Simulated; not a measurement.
# A breaking trace: 1,4-phenylene with thiolate ends, between Au (111) faces with adatoms

Wanted: the geometry, energy and conductance at each step of a pull.

Program: an electronic-structure code. Level of theory: DFT PBE, plane waves, PAW; relaxation of a junction, electrodes held but for their tips, in the first sound run; inputs show where later runs differ. Results are calculated unless marked as measured.

### 1. The structure

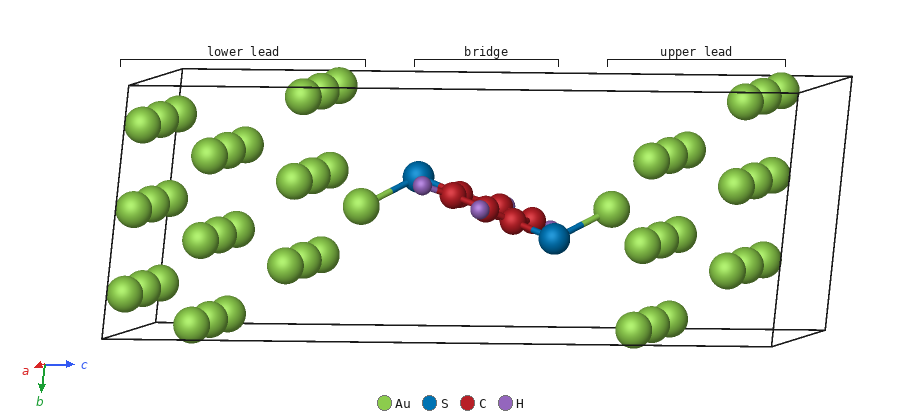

Start, viewed from the side, with the c axis across the page; gold green, sulfur blue, carbon red, hydrogen purple.

The cell holds 59 atoms: 47 Au, 2 S, 6 C and 4 H. Cell: a = 8.825 Å, b = 8.825 Å, c = 21.206 Å, α = 90.0°, β = 90.0°, γ = 60.0°. Regions: lower lead, 28 atoms (28 Au); bridge, 12 atoms (2 S, 6 C and 4 H); upper lead, 19 atoms (19 Au). The structure is stacked along c, and the current runs across the ab planes.

### 2. Relaxation of the scattering region, displacement -1.2 Å

The bridge and the electrodes' tips relax, while 45 atoms stay at the lead's spacing, so that the ends still repeat as a lead. The trace starts at a displacement of -1.2 Å from the geometry as built.

The input, input.yaml:

```yaml
crystal:
  lattice:
    - [8.8246926292, 0.0, 0.0]
    - [4.4123463146, 7.6424079975, 0.0]
    - [0.0, 0.0, 21.2059468315]
  atoms:
    - { symbol: Au, position: [0.833333333, 0.833333333, 0.0] }
    - { symbol: Au, position: [0.833333333, 0.166666667, 0.0] }
    - { symbol: Au, position: [0.833333333, 0.5, 0.0] }
    - { symbol: Au, position: [0.166666667, 0.833333333, 0.0] }
    - { symbol: Au, position: [0.166666667, 0.166666667, 0.0] }
    - { symbol: Au, position: [0.166666667, 0.5, 0.0] }
    - { symbol: Au, position: [0.5, 0.833333333, 0.0] }
    - { symbol: Au, position: [0.5, 0.166666667, 0.0] }
    - { symbol: Au, position: [0.5, 0.5, 0.0] }
    - { symbol: Au, position: [0.944444444, 0.944444444, 0.113259603] }
    - { symbol: Au, position: [0.944444444, 0.277777778, 0.113259603] }
    - { symbol: Au, position: [0.944444444, 0.611111111, 0.113259603] }
    - { symbol: Au, position: [0.277777778, 0.944444444, 0.113259603] }
    - { symbol: Au, position: [0.277777778, 0.277777778, 0.113259603] }
    - { symbol: Au, position: [0.277777778, 0.611111111, 0.113259603] }
    - { symbol: Au, position: [0.611111111, 0.944444444, 0.113259603] }
    - { symbol: Au, position: [0.611111111, 0.277777778, 0.113259603] }
    - { symbol: Au, position: [0.611111111, 0.611111111, 0.113259603] }
    - { symbol: Au, position: [0.055555556, 0.055555556, 0.226519206] }
    - { symbol: Au, position: [0.055555556, 0.388888889, 0.226519206] }
    - { symbol: Au, position: [0.055555556, 0.722222222, 0.226519206] }
    - { symbol: Au, position: [0.388888889, 0.055555556, 0.226519206] }
    - { symbol: Au, position: [0.388888889, 0.388888889, 0.226519206] }
    - { symbol: Au, position: [0.388888889, 0.722222222, 0.226519206] }
    - { symbol: Au, position: [0.722222222, 0.055555556, 0.226519206] }
    - { symbol: Au, position: [0.722222222, 0.388888889, 0.226519206] }
    - { symbol: Au, position: [0.722222222, 0.722222222, 0.226519206] }
    - { symbol: Au, position: [0.5, 0.5, 0.312988004] }
    - { symbol: S, position: [0.380132975, 0.389228197, 0.384506861] }
    - { symbol: C, position: [0.44754037, 0.451761059, 0.454069211] }
    - { symbol: C, position: [0.608873903, 0.445239442, 0.456635663] }
    - { symbol: C, position: [0.660821576, 0.493851898, 0.511742303] }
    - { symbol: C, position: [0.55245733, 0.548241111, 0.545930786] }
    - { symbol: C, position: [0.391123817, 0.554762667, 0.562226976] }
    - { symbol: C, position: [0.339176196, 0.506150132, 0.507120346] }
    - { symbol: S, position: [0.619864737, 0.6107741, 0.615493119] }
    - { symbol: H, position: [0.696055352, 0.402073405, 0.416126065] }
    - { symbol: H, position: [0.786712601, 0.488358851, 0.512839506] }
    - { symbol: H, position: [0.303942232, 0.597928788, 0.583873959] }
    - { symbol: H, position: [0.213285322, 0.511642849, 0.506023192] }
    - { symbol: Au, position: [0.5, 0.5, 0.687011996] }
    - { symbol: Au, position: [0.277777778, 0.277777778, 0.773480794] }
    - { symbol: Au, position: [0.277777778, 0.611111111, 0.773480794] }
    - { symbol: Au, position: [0.277777778, 0.944444444, 0.773480794] }
    - { symbol: Au, position: [0.611111111, 0.277777778, 0.773480794] }
    - { symbol: Au, position: [0.611111111, 0.611111111, 0.773480794] }
    - { symbol: Au, position: [0.611111111, 0.944444444, 0.773480794] }
    - { symbol: Au, position: [0.944444444, 0.277777778, 0.773480794] }
    - { symbol: Au, position: [0.944444444, 0.611111111, 0.773480794] }
    - { symbol: Au, position: [0.944444444, 0.944444444, 0.773480794] }
    - { symbol: Au, position: [0.388888889, 0.388888889, 0.886740397] }
    - { symbol: Au, position: [0.388888889, 0.722222222, 0.886740397] }
    - { symbol: Au, position: [0.388888889, 0.055555556, 0.886740397] }
    - { symbol: Au, position: [0.722222222, 0.388888889, 0.886740397] }
    - { symbol: Au, position: [0.722222222, 0.722222222, 0.886740397] }
    - { symbol: Au, position: [0.722222222, 0.055555556, 0.886740397] }
    - { symbol: Au, position: [0.055555556, 0.388888889, 0.886740397] }
    - { symbol: Au, position: [0.055555556, 0.722222222, 0.886740397] }
    - { symbol: Au, position: [0.055555556, 0.055555556, 0.886740397] }
kpoints:
  mp_grid: { grid: [2, 2, 1] }
scf:
  occupations: { method: fermi_dirac, width: 0.1 }
hamiltonian:
  xc: pbe
relax:
  constraints:
    - { sites: [0, 1, 2, 3, 4, 5, 6, 7, 8, 9, 10, 11, 12, 13, 14, 15, 16, 17, 18, 19, 20, 21, 22, 23, 24, 25, 26, 41, 42, 43, 44, 45, 46, 47, 48, 49, 50, 51, 52, 53, 54, 55, 56, 57, 58] }
  f_tol: 0.05
  max_steps: 45
```

Command:

```sh
dft run input.yaml --threads 16 --pin off --max-ram 61440MiB --backend cuda --events-out ev --progress --plain --runs-dir out --max-vram 78GiB
```

Numbers of over 12 decimals in the logs are rounded to 6 here.

Output:

```text
Engine: dft, aarch64-unknown-linux-gnu
Pseudopotentials: kind: paw
Pseudopotential: Au, paw, valence charge 19, recommended cutoff 420 eV (normal), Au.paw
Pseudopotential: S, paw, valence charge 6, recommended cutoff 420 eV (normal), S.paw
Pseudopotential: C, paw, valence charge 4, recommended cutoff 420 eV (normal), C.paw
Pseudopotential: H, paw, valence charge 1, recommended cutoff 420 eV (normal), H.paw
Functional definition: PBE
  parameter kappa = 0.804
  parameter beta = 0.066725
  exchange = pbe_x(kappa = kappa, mu = beta*pi^2/3)
  correlation = pbe_c(beta = beta)
[...]
Crystal: 59 atoms, lattice volume = 1430.169 Å³
Basis set: ecut = 420 eV, 27989 PW (Γ), exchange–correlation on 120×120×288 points (8 copies of the dense FFT grid, shifted against one another)
Bands: 560, of which v1, the nominal top of the filled ones, is band 467 counted from 1 (466 counted from 0)
Symmetry: 1 space group operations
Space group: P1 (ITA 1), of the structure as read, at distance tolerance 1.1e-4 Å
k-points: 4
Non-local potential: Au, projectors of the file, l = 0: 3, l = 1: 2, l = 2: 2, l = 3: 1
Non-local potential: S, projectors of the file, l = 0: 2, l = 1: 2, l = 2: 2
Non-local potential: C, projectors of the file, l = 0: 2, l = 1: 2, l = 2: 1
Non-local potential: H, projectors of the file, l = 0: 2, l = 1: 1
PAW form: soft (Blöchl's): semilocal exchange-correlation on the pseudo side does not see the compensation charge
PAW one-centre angular grid: Au, 590 points (default); XC on 64 Gauss nodes
PAW one-centre angular grid: S, 110 points (default); XC on 64 Gauss nodes
PAW one-centre angular grid: C, 110 points (default); XC on 64 Gauss nodes
PAW one-centre angular grid: H, 110 points (default); XC on 64 Gauss nodes
Initial density: superposition of atomic densities (neutral atoms: chi_scale 0, normalization atom), corrected by the library's trained network
Initial wavefunctions: pseudopotential atomic-orbital guess
[...]
Functional: x = pbe(κ = 0.804, μ = 0.219515), c = pbe(β = 0.066725)
SCF iter   1: F=—  HF=-621374.201521 eV  |F-HF|=—  |Δ(HF+E_count)|=         —  Δρ=4.54e-3  dr2=4.03e0  ethr=1.77e-3  ⟨swp⟩=6.0  Hψ=8546  notcnv=0  defer=112
preconditioner: auto → LDOS  [metal: Δε(μ)=0.038 eV  Ē_g=9.054 eV  σ=0.100 eV  W_gap=0.10  n_scr=424 (ndim 8)  ℏωp=23.2 eV  f_vac=0.310  D(μ)=33.53/eV (n_scr^D=210)  β→1.0]
SCF iter   2: F=—  HF=-621374.065753 eV  |F-HF|=—  |Δ(HF+E_count)|=   1.36e-1  Δρ=2.77e-3  dr2=1.91e-1  ethr=4.32e-4  ⟨swp⟩=2.0  Hψ=2610  notcnv=0  defer=253
[...]
SCF iter   7: F=-621374.053510 eV  HF=-621374.053529 eV  |F-HF|=1.86e-5  |Δ(HF+E_count)|=   2.51e-5  Δρ=1.95e-5  dr2=2.12e-5  ethr=6.70e-9  ⟨swp⟩=3.0  Hψ=8028  notcnv=0
SCF 1 converged in 7 iterations: F = -621374.053510 eV  dr2 = 2.12e-5
  greatest PAW one-centre occupation: 1.000 electrons in one spin orbital (limit 2), on the Au atom at site 4 (counted from 0), in its partial waves of l = 0
relax step   1: F+E_penalty+E_count = -621374.05351033 eV  Δ(F+E_penalty+E_count) = +0.000e0 eV  max|allowed force component| = 2.415e1 eV/Å  Δτ_max = 0.0000 Å  (7 SCF iters, dr2 threshold 6.25e-5 eV, accepted)
[...]
preconditioner: auto → LDOS  [metal: Δε(μ)=0.029 eV  Ē_g=9.063 eV  σ=0.100 eV  W_gap=0.07  n_scr=424 (ndim 8)  ℏωp=23.2 eV  f_vac=0.308  D(μ)=30.26/eV (n_scr^D=174)  β→1.0]
[...]
SCF 2 converged in 6 iterations: F = -621380.695998 eV  dr2 = 3.09e-5
  greatest PAW one-centre occupation: 1.000 electrons in one spin orbital (limit 2), on the Au atom at site 0 (counted from 0), in its partial waves of l = 0
relax step   2: F+E_penalty+E_count = -621380.69599794 eV  Δ(F+E_penalty+E_count) = -6.642e0 eV  max|allowed force component| = 7.537e0 eV/Å  Δτ_max = 0.1918 Å  (6 SCF iters, dr2 threshold 1.00e-4 eV, accepted)
[...]
SCF 3 converged in 6 iterations: F = -621381.856922 eV  dr2 = 7.85e-6
relax step   3: F+E_penalty+E_count = -621381.85692205 eV  Δ(F+E_penalty+E_count) = -1.161e0 eV  max|allowed force component| = 2.708e0 eV/Å  Δτ_max = 0.1948 Å  (6 SCF iters, dr2 threshold 1.00e-4 eV, accepted)
[...]
relax step   4: F+E_penalty+E_count = -621382.23863921 eV  Δ(F+E_penalty+E_count) = -3.817e-1 eV  max|allowed force component| = 9.054e-1 eV/Å  Δτ_max = 0.1942 Å  (6 SCF iters, dr2 threshold 1.00e-4 eV, accepted)
[...]
relax step   7: F+E_penalty+E_count = -621382.51015105 eV  Δ(F+E_penalty+E_count) = -4.706e-2 eV  max|allowed force component| = 2.460e-1 eV/Å  Δτ_max = 0.1980 Å  (6 SCF iters, dr2 threshold 2.68e-5 eV, accepted)
[...]
relax step  10: F+E_penalty+E_count = -621382.59546164 eV  Δ(F+E_penalty+E_count) = -1.902e-2 eV  max|allowed force component| = 1.967e-1 eV/Å  Δτ_max = 0.1950 Å  (6 SCF iters, dr2 threshold 2.94e-5 eV, accepted)
[...]
relax step  13: F+E_penalty+E_count = -621382.61516375 eV  Δ(F+E_penalty+E_count) = -2.088e-3 eV  max|allowed force component| = 9.657e-2 eV/Å  Δτ_max = 0.0923 Å  (7 SCF iters, accepted)
[...]
SCF 15 converged in 3 iterations: F = -621382.616516 eV  dr2 = 7.19e-8
[...]
relax step  16: F+E_penalty+E_count = -621382.61767444 eV  Δ(F+E_penalty+E_count) = -1.159e-3 eV  max|allowed force component| = 2.699e-2 eV/Å  Δτ_max = 0.0822 Å  (7 SCF iters, accepted)
[...]
SCF converged after 7 iterations
[...]
atom  58  Au     0.08158846    -0.03492363     0.14443845
  atom  59  Au     0.00836087     0.00702236     0.23742104
  max |Σ_I F_I| component: 5.32e-5 eV/Å
--- Relaxed structure (17 steps of the walk, 17 accepted, 0 SCFs on fresh bases) ---
  F+E_penalty+E_count = -621382.61836415 eV   max|allowed force component| = 3.307e-2 eV/Å
  atoms:
    - { symbol: Au, position: [0.833333333, 0.833333, 0.0] }
    - { symbol: Au, position: [0.833333, 0.166667, 0.0] }
    - { symbol: Au, position: [0.833333, 0.500000, 0.0] }
    - { symbol: Au, position: [0.166667, 0.833333, 0.0] }
    - { symbol: Au, position: [0.166667, 0.166667, 0.0] }
    - { symbol: Au, position: [0.166667, 0.500000, 0.0] }
    - { symbol: Au, position: [0.500000, 0.833333, 0.0] }
    - { symbol: Au, position: [0.500000, 0.166667, 0.0] }
    - { symbol: Au, position: [0.500000, 0.500000, 0.0] }
    - { symbol: Au, position: [0.944444444, 0.944444, 0.113259603] }
    - { symbol: Au, position: [0.944444, 0.277777778, 0.113259603] }
    - { symbol: Au, position: [0.944444, 0.611111111, 0.113259603] }
    - { symbol: Au, position: [0.277778, 0.944444, 0.113259603] }
    - { symbol: Au, position: [0.277778, 0.277777778, 0.113259603] }
    - { symbol: Au, position: [0.277778, 0.611111111, 0.113259603] }
    - { symbol: Au, position: [0.611111, 0.944444, 0.113259603] }
    - { symbol: Au, position: [0.611111, 0.277777778, 0.113259603] }
    - { symbol: Au, position: [0.611111111, 0.611111111, 0.113259603] }
    - { symbol: Au, position: [0.055555556, 0.055556, 0.226519206] }
    - { symbol: Au, position: [0.055556, 0.388889, 0.226519206] }
    - { symbol: Au, position: [0.055556, 0.722222222, 0.226519206] }
    - { symbol: Au, position: [0.388889, 0.055556, 0.226519206] }
    - { symbol: Au, position: [0.388889, 0.388889, 0.226519206] }
    - { symbol: Au, position: [0.388889, 0.722222222, 0.226519206] }
    - { symbol: Au, position: [0.722222222, 0.055556, 0.226519206] }
    - { symbol: Au, position: [0.722222, 0.388889, 0.226519206] }
    - { symbol: Au, position: [0.722222, 0.722222222, 0.226519206] }
    - { symbol: Au, position: [0.498248, 0.489258, 0.326383] }
    - { symbol: S, position: [0.544190, 0.248492, 0.387664] }
    - { symbol: C, position: [0.519029, 0.386279, 0.450995] }
    - { symbol: C, position: [0.666845, 0.383128, 0.478417] }
    - { symbol: C, position: [0.645320, 0.497429, 0.526496] }
    - { symbol: C, position: [0.475692, 0.617099, 0.549345] }
    - { symbol: C, position: [0.327881, 0.620248, 0.521930] }
    - { symbol: C, position: [0.349391, 0.505987, 0.473830] }
    - { symbol: S, position: [0.450914, 0.754149, 0.612891] }
    - { symbol: H, position: [0.796841, 0.290764, 0.460523] }
    - { symbol: H, position: [0.758008, 0.496680, 0.547950] }
    - { symbol: H, position: [0.197895, 0.712599, 0.539840] }
    - { symbol: H, position: [0.236661, 0.506930, 0.452315] }
    - { symbol: Au, position: [0.501397, 0.511203, 0.673734] }
    - { symbol: Au, position: [0.277778, 0.277777778, 0.773480794] }
    - { symbol: Au, position: [0.277778, 0.611111111, 0.773480794] }
    - { symbol: Au, position: [0.277778, 0.944444, 0.773480794] }
    - { symbol: Au, position: [0.611111, 0.277777778, 0.773480794] }
    - { symbol: Au, position: [0.611111111, 0.611111111, 0.773480794] }
    - { symbol: Au, position: [0.611111, 0.944444, 0.773480794] }
    - { symbol: Au, position: [0.944444, 0.277777778, 0.773480794] }
    - { symbol: Au, position: [0.944444, 0.611111111, 0.773480794] }
    - { symbol: Au, position: [0.944444444, 0.944444, 0.773480794] }
    - { symbol: Au, position: [0.388889, 0.388889, 0.886740] }
    - { symbol: Au, position: [0.388889, 0.722222222, 0.886740] }
    - { symbol: Au, position: [0.388889, 0.055556, 0.886740] }
    - { symbol: Au, position: [0.722222, 0.388889, 0.886740] }
    - { symbol: Au, position: [0.722222, 0.722222222, 0.886740] }
    - { symbol: Au, position: [0.722222222, 0.055556, 0.886740] }
    - { symbol: Au, position: [0.055556, 0.388889, 0.886740] }
    - { symbol: Au, position: [0.055556, 0.722222222, 0.886740] }
    - { symbol: Au, position: [0.055555556, 0.055556, 0.886740] }
```

Wall time 19 s (1 × NVIDIA GB200 with 16 threads of Arm Neoverse V2, shared host); peak memory 1.6 GiB; 58 s of CPU time.

This run has no spin polarisation although its electron count is odd.

The steps of the relaxation:

```tsv
step	energy less that of the first step (eV)	largest force component (eV/Å)
1	0.0000	24.1540
2	-6.6425	7.5374
3	-7.8034	2.7083
4	-8.1851	0.9054
5	-8.3079	0.4889
6	-8.4096	0.3032
7	-8.4566	0.2460
8	-8.4933	0.2329
9	-8.5229	0.1998
10	-8.5420	0.1967
11	-8.5535	0.1453
12	-8.5596	0.0809
13	-8.5617	0.0966
14	-8.5630	0.0458
15	-8.5630	0.0459
16	-8.5642	0.0270
17	-8.5649	0.0331
```

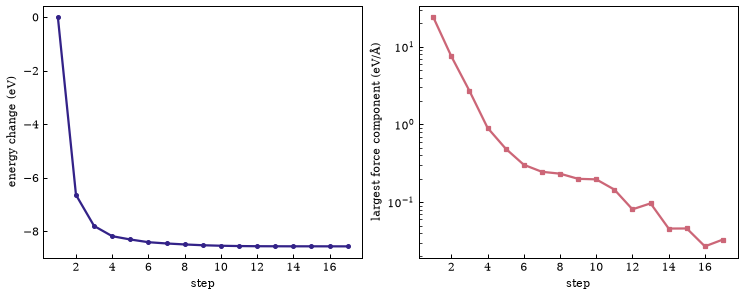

Energy and largest force along the relaxation.

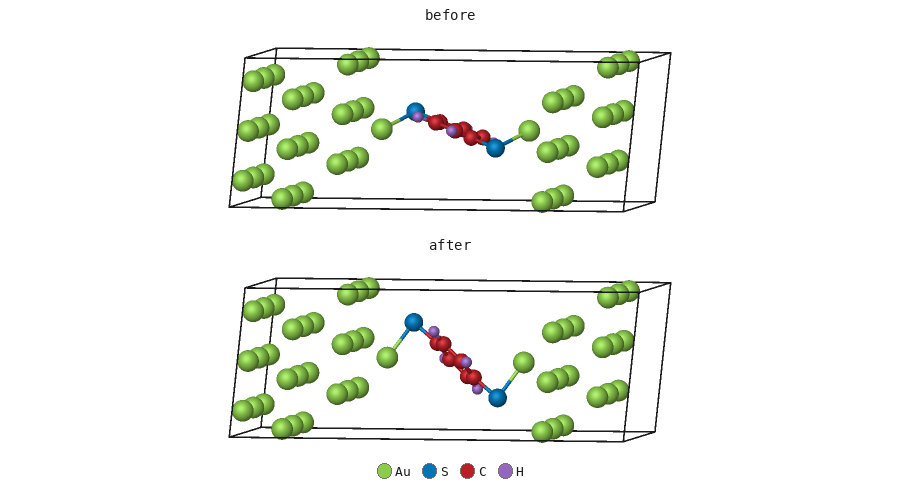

The structure before and after the relaxation, drawn at the same scale.

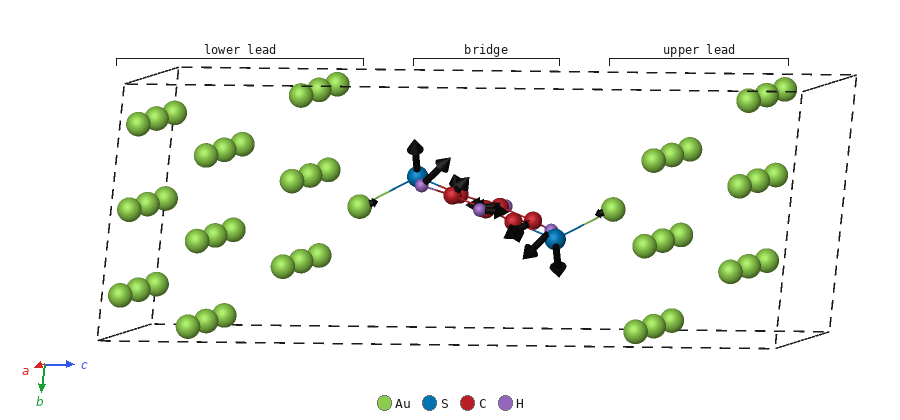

Displacements in the relaxation, scaled; the longest in the cell stands for 1.39 Å.

The atoms that moved most (Å):

```tsv
atom	dx	dy	dz	length
S36	-0.858	1.096	-0.055	1.393
S29	0.827	-1.076	0.067	1.358
H39	-0.430	0.876	-0.934	1.351
H37	0.398	-0.851	0.941	1.330
H40	0.185	-0.036	-1.139	1.155
C34	-0.269	0.500	-0.855	1.026
H38	-0.217	0.064	0.745	0.778
C35	0.089	-0.001	-0.706	0.712
```

Numbers from this step:

```
energy at zero smearing : -621382.1597 eV
```

The largest force component on a free atom ends at 0.033 eV/Å, under the limit of 0.05. 

(Continued in part 2 of 5.)

[Logs are printed without paths, hosts, clocks, repeated set-up lines and the standing remarks that a program may print on its own settings, such as how far it seeks lower states.]

[Hosts, paths, dates, database ids (printed as entryN), source tags and the programs' standing remarks are cut or masked in the printed files.]
